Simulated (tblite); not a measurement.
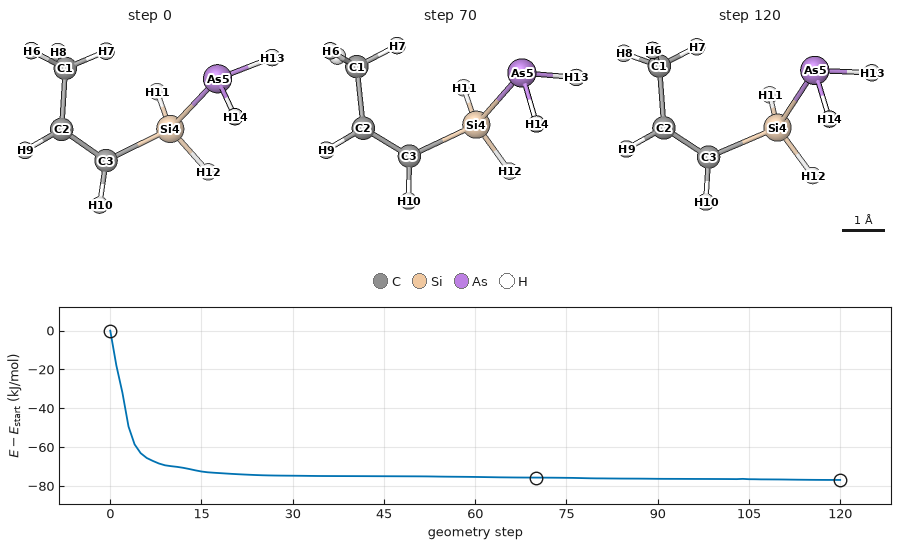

Frames of a relaxation of C3H9AsSi, marked on the history of the run. Style: ball-and-stick. Shown from a free direction.

These are results of GFN2-xTB geometry optimisation, gas phase in tblite 0.8.0, not measurements. 

Describe the path.

The energy falls by 76.9 kJ/mol in 120 geometry steps. H8 moves most after the best rigid fit: 0.93 Å. Largest moves by element: H 0.93 Å, As 0.23 Å, Si 0.19 Å, C 0.15 Å. Some distances before and after: As5–H14 1.568 → 1.499 Å, As5–H13 1.558 → 1.500 Å, C3–Si4 1.840 → 1.887 Å, C1–H8 1.127 → 1.090 Å. Among the angles between lasting bonds that change: Si4–As5–H14 111.5° → 92.6°, H13–As5–H14 107.0° → 89.5°, Si4–As5–H13 106.6° → 92.3°. Among other motions, groups turn about C1–C2 by about 45°. From step 0 to 70: H atoms move most (0.50 Å), energy −75.6 kJ/mol. From step 70 to 120: H6 moves most (0.59 Å), energy −1.21 kJ/mol.

The GFN2-xTB geometry optimisation behind this (14 atoms in its input) took 1.1 s on one thread of Arm Neoverse N1, with a peak memory of 0.18 GiB. The host was shared, so the time is rough.
